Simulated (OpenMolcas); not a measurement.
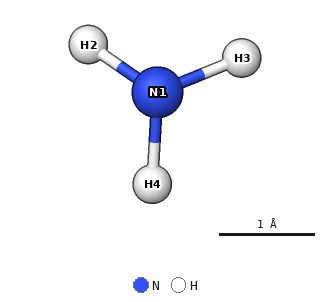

**Figure 1.** The structure (ball-and-stick view, seen on its broad side; atoms are numbered from 1 in the order of the input). Bond lengths as drawn: H–N 1.01 Å.

**NH₃: excited-state calculation (part 1 of 2)**

System: NH₃.
Method: MC-PDFT (ftLSDA)/ANO-RCC-VTZP, DKH2 (OpenMolcas 26.06).

The geometry comes from this level: PBE0-D4/def2-TZVP.

The input:
```
&GATEWAY
 Coord
 4
 angstrom
 N       -0.069910       0.249470       0.110930
 H        0.490470      -0.301820       0.749180
 H       -0.887480      -0.301940      -0.118910
 H        0.466920       0.354280      -0.741200
 Basis=ANO-RCC-VTZP
 Group=NoSym
 RICD

&SEWARD

&RASSCF
 FileOrb=$CurrDir/step2.RasOrb
 Spin=1
 Nactel=8 0 0
 Inactive=1
 Ras2=8
 CIRoot=4 4 1
 OrbListing=Nothing

&MCPDFT
 KSDFT=FT:LSDA
 Lambda=0.25
```

Launch command:
```bash
export MOLCAS_MEM=1860
pymolcas step7.input > step7.log
```

Output:
```
--- Start Module: gateway ---

                                              &GATEWAY

                       available to each process: 1.9 GB of memory, 1 thread

++    Symmetry information:
      ---------------------

                    Character Table for C1

                             E
                    a        1  x, y, xy, Rz, z, xz, Ry, yz, Rx, I
--

++    Basis set information:
      ----------------------

      Basis set label: N.ANO-RCC...4S3P2D1F.

      Electronic valence basis set:
      ------------------
      Associated Effective Charge   7.000000 au
      Associated Actual Charge      7.000000 au
      Nuclear Model: Point charge

      Shell  nPrim  nBasis  Cartesian Spherical Contaminant
         s      14       4        X
         p       9       3        X
         d       4       2                 X
         f       3       1                 X

      Basis set label: H.ANO-RCC...3S2P1D.

      Electronic valence basis set:
      ------------------
      Associated Effective Charge   1.000000 au
      Associated Actual Charge      1.000000 au
      Nuclear Model: Point charge

      Shell  nPrim  nBasis  Cartesian Spherical Contaminant
         s       8       3        X
         p       4       2        X
         d       3       1                 X
--

++    Molecular structure info:
      -------------------------

                    ************************************************
                    **** Cartesian Coordinates / bohr, angstrom ****
                    ************************************************

     Center  Label                x              y              z                     x              y              z
        1      N1              -0.132111       0.471430       0.209627             -0.069910       0.249470       0.110930
        2      H2               0.926854      -0.570357       1.415745              0.490470      -0.301820       0.749180
        3      H3              -1.677094      -0.570584      -0.224707             -0.887480      -0.301940      -0.118910
        4      H4               0.882351       0.669492      -1.400665              0.466920       0.354280      -0.741200

                    ***************************************
                    *    InterNuclear Distances / bohr    *
                    ***************************************

               1 N1            2 H2            3 H3            4 H4
    1 N1       0.000000
    2 H2       1.913491        0.000000
    3 H3       1.913482        3.077601        0.000000
    4 H4       1.913479        3.077559        3.077568        0.000000

                    *******************************************
                    *    InterNuclear Distances / angstrom    *
                    *******************************************

               1 N1            2 H2            3 H3            4 H4
    1 N1       0.000000
    2 H2       1.012576        0.000000
    3 H3       1.012571        1.628596        0.000000
    4 H4       1.012570        1.628574        1.628579        0.000000

                    **************************************
                    *    Valence Bond Angles / degree    *
                    **************************************
                          Atom centers                 Phi
                      2 H2       1 N1       3 H3       107.06
                      2 H2       1 N1       4 H4       107.06
                      3 H3       1 N1       4 H4       107.06
--

            Nuclear Potential Energy             11.94953901 au

--- Stop Module: gateway /rc=_RC_ALL_IS_WELL_ ---

--- Start Module: seward ---

                                              &SEWARD

                       available to each process: 1.9 GB of memory, 1 thread

               SEWARD will generate:
                  Multipole Moment integrals up to order  2
                  Kinetic Energy integrals
                  Nuclear Attraction integrals (point charge)
                  One-Electron Hamiltonian integrals
                  Velocity integrals
                  Relativistic Douglas-Kroll-Hess integrals:
                    - Parametrization         : EXP
                    - DKH order of Hamiltonian: 2
                    - DKH order of Properties : 0
                         - multipole moment operators
                         - electric potential operators
                         - contact operators
                  Orbital angular momentum around ( -0.1008   0.3598   0.1600 )
                  Velocity quadrupole around ( -0.1008   0.3598   0.1600 )
                  Atomic mean-field integrals
                  RI decomposed two-electron repulsion integrals stored Cholesky style
                   - acCD auxiliary basis
                   - CD Threshold:   1.00E-04

                   Integrals are discarded if absolute value <: 1.00E-14
                   Integral cutoff threshold is set to       <: 1.00E-16

            Nuclear Potential Energy             11.94953901 au

      Basis set specifications :
      Symmetry species         a
      Basis functions           72

--- Stop Module: seward /rc=_RC_ALL_IS_WELL_ ---
--- Module seward spent 1 second ---

--- Start Module: rasscf ---

                                              &RASSCF

                       available to each process: 1.9 GB of memory, 1 thread

      Header of the ONEINT file:
      --------------------------

      OrdInt status: non-squared

      Cartesian coordinates in angstrom:
      -----------------------------------------------------
      No.  Label        X            Y            Z
      -----------------------------------------------------
       1   N1        -0.06991000   0.24947000   0.11093000
       2   H2         0.49047000  -0.30182000   0.74918000
       3   H3        -0.88748000  -0.30194000  -0.11891000
       4   H4         0.46692000   0.35428000  -0.74120000
      -----------------------------------------------------
      Nuclear repulsion energy =   11.94953901

++    Wave function specifications:
      -----------------------------

      Number of closed shell electrons           2
      Number of electrons in active shells       8
      Max number of holes in RAS1 space          0
      Max nr of electrons in RAS3 space          0
      Number of inactive orbitals                1
      Number of active orbitals                  8
      Number of secondary orbitals              63
      Spin quantum number                      0.0
      State symmetry                             1
--

++    Orbital specifications:
      -----------------------

      Symmetry species                           1
                                                 a
      Frozen orbitals                            0
      Inactive orbitals                          1
      Active orbitals                            8
      RAS1 orbitals                              0
      RAS2 orbitals                              8
      RAS3 orbitals                              0
      Secondary orbitals                        63
      Deleted orbitals                           0
      Number of basis functions                 72
--

++    CI expansion specifications:
      ----------------------------

      Number of CSFs                          1764
      Number of spin combinations             2485
      Number of determinants                  4900
      Number of root(s) required                 4
      Root chosen for geometry opt.              4
      CI roots used                              1     2     3     4
      weights                                0.250 0.250 0.250 0.250
      highest root included in the CI            4
      max. size of the explicit Hamiltonian    200
--

++    Optimization specifications:
      ----------------------------

      RASSCF algorithm: LK RI/DF
      Maximum number of macro iterations       200
      Maximum number of SX iterations          100
      Threshold for RASSCF energy            1.000E-08
      Threshold for max MO rotation          1.000E-01
      Threshold for max BLB element          1.000E-04
      Level shift parameter                  5.000E-01
      Make Quasi-Newton update
--

      The MO-coefficients are taken from the file:
      step2.RasOrb
      Title: RASSCF average (pseudo-natural) orbitals

      Total molecular charge    0.00

      ************************************************************************************************************************
      *                                            Wave function control section                                             *
      ************************************************************************************************************************

                                         RASSCF iterations: Energy and convergence statistics
                                         ----------------------------------------------------

          iter iter root      energy       change     param      element    value   shift minimum  type update hh:mm:ss
 Nr of preliminary CI iterations:   4
        1   1    4    0   -56.08510356    0.00E+00  -1.01E-04    4  58 1  5.02E-05   0.19   0.00    SX    NO    0:00:00
        2   1    4    0   -56.08510357   -1.03E-08*  4.45E-05    4  28 1 -6.22E-06   0.19   0.00    SX    NO    0:00:00
        3   1    4    0   -56.08510357   -1.41E-09   2.75E-05    8  11 1 -3.49E-06   0.19   0.00    SX    NO    0:00:00
        4   5    4    0   -56.08510412   -5.49E-07*  7.03E-05    4  58 1 -4.47E-05   0.19   0.00    SX    NO    0:00:00
        5   1    4    0   -56.08510413   -6.04E-09  -4.30E-05    1  55 1 -1.82E-05   0.19   1.34    QN   YES    0:00:00
      Convergence after  5 iterations
        6   3    4    0   -56.08510413   -1.79E-09  -4.30E-05    1  55 1  5.14E-06   0.19   1.34    QN   YES    0:00:00

      ************************************************************************************************************************
                                                      Wave function printout:
                       occupation of active orbitals, and spin coupling of open shells (u,d: Spin up or down)
      ************************************************************************************************************************

      Note: transformation to natural orbitals
      has been made, which may change the order of the CSFs.

      printout of CI-coefficients larger than  0.05 for root  1
      energy=     -56.253817
      conf/sym  11111111     Coeff  Weight
             1  22220000  -0.97921 0.95885
             2  222ud000  -0.05106 0.00261
             8  22u200d0   0.07791 0.00607
             9  22u2000d  -0.08104 0.00657
            11  2u220d00   0.10442 0.01090
            67  22020002   0.07182 0.00516

      printout of CI-coefficients larger than  0.05 for root  2
      energy=     -56.065678
      conf/sym  11111111     Coeff  Weight
             2  222ud000   0.98828 0.97670
             4  222u00d0   0.06302 0.00397
           231  220ud002  -0.07788 0.00607

      printout of CI-coefficients larger than  0.05 for root  3
      energy=     -56.012936
      conf/sym  11111111     Coeff  Weight
             2  222ud000  -0.06278 0.00394
             4  222u00d0   0.98945 0.97901
           233  220u00d2  -0.07749 0.00601

      printout of CI-coefficients larger than  0.05 for root  4
      energy=     -56.007985
      conf/sym  11111111     Coeff  Weight
             3  222u0d00   0.99240 0.98485
           232  220u0d02  -0.07959 0.00633

      Natural orbitals and occupation numbers for root  1
      sym 1:   1.997106   1.995471   1.981118   1.998955   0.003230   0.004396   0.000419   0.019305

      Natural orbitals and occupation numbers for root  2
      sym 1:   1.998588   1.996901   1.980306   1.059977   0.940059   0.003188   0.001437   0.019545

      Natural orbitals and occupation numbers for root  3
      sym 1:   1.998474   1.997993   1.982114   1.008717   0.001915   0.001924   0.991000   0.017863

      Natural orbitals and occupation numbers for root  4
      sym 1:   1.998235   1.998918   1.981139   1.000487   0.002073   1.000128   0.000094   0.018927

      ************************************************************************************************************************
      *                                                    Final results                                                     *
      ************************************************************************************************************************

++    Final optimization conditions:
      ------------------------------

      Average CI energy                             -56.08510413
      RASSCF energy for state  4                    -56.00798533
      Super-CI energy                                -0.00000000
      RASSCF energy change                            0.00000000
      Max change in MO coefficients               1.938E-04
      Max non-diagonal density matrix element    -4.298E-05
      Maximum BLB matrix element                  5.142E-06
      (orbital pair   1,  55 in symmetry   1)
      Norm of electronic gradient            1.010E-01
--

      Final state energy(ies):
      ------------------------

::    RASSCF root number  1 Total energy:    -56.25381656
::    RASSCF root number  2 Total energy:    -56.06567814
::    RASSCF root number  3 Total energy:    -56.01293649
::    RASSCF root number  4 Total energy:    -56.00798533
      Von Neumann Entropy (Root   1) =  0.12123

      Mulliken population analysis for root number:  1
      -----------------------------------------------

++    Molecular charges:
      ------------------

      Mulliken charges per centre
      ---------------------------

                N1      H2      H3      H4
      Total    7.2613  0.8969  0.8969  0.9450

      N-E     -0.2613  0.1031  0.1031  0.0550

      Total electronic charge=   10.000000

      Total            charge=   -0.000000
--

      Expectation values of various properties for root number:  1
      -----------------------------------------------------------

++    Molecular properties:
      ---------------------

      Charge (e):
                      =   -0.0000
      Dipole Moment (debye):
      Origin of the operator (angstrom)=   -0.0534    0.1904    0.0847
                   X=  3.3442E-01               Y= -1.6638E+00               Z= -5.3063E-01           Total=  1.7781E+00
      Quadrupole Moment (debye*angstrom):
      Origin of the operator (angstrom)=   -0.0534    0.1904    0.0847
                  XX= -6.5297E+00              XY=  5.0479E-01              XZ=  2.4036E-01              YY= -8.0456E+00
                  YZ= -8.0103E-01              ZZ= -6.7597E+00
      In traceless form (debye*angstrom)
                  XX=  8.7291E-01              XY=  7.5719E-01              XZ=  3.6054E-01              YY= -1.4008E+00
                  YZ= -1.2015E+00              ZZ=  5.2794E-01
--

      LoProp population analysis for root number:  1
      -----------------------------------------------

++    LoProp analysis:
      ----------------

++    Static properties:
      ------------------

      LoProp Charges per center

                   N1       H2       H3       H4
      Nuclear      7.0000   1.0000   1.0000   1.0000
      Electronic  -7.6518  -0.7624  -0.7624  -0.8234

      Total       -0.6518   0.2376   0.2376   0.1766
--

      Natural Bond Order analysis for root number:  1

++    Natural Bond Order analysis
      ---------------------------
      Based on LoProp computed density
      -------------------------------------------------------------------------------------
      Atom A       Atom B       Bond Order
      -------------------------------------------------------------------------------------
      NBO located      0.995 non-bonded electrons on atom N1
      The remaining    4.934 electrons are to be considered as diffuse
--

--

      Von Neumann Entropy (Root   2) =  1.10235

      Mulliken population analysis for root number:  2
      -----------------------------------------------

++    Molecular charges:
      ------------------

      Mulliken charges per centre
      ---------------------------

                N1      H2      H3      H4
      Total    6.5770  1.0854  1.0855  1.2521

      N-E      0.4230 -0.0854 -0.0855 -0.2521

      Total electronic charge=   10.000000

      Total            charge=   -0.000000
--

      Expectation values of various properties for root number:  2
      -----------------------------------------------------------

++    Molecular properties:
      ---------------------
```

The OpenMolcas run behind this (4 atoms in its input) took 6.6 s of wall time on one thread of Arm Neoverse V1. The host was shared, so the time is rough.
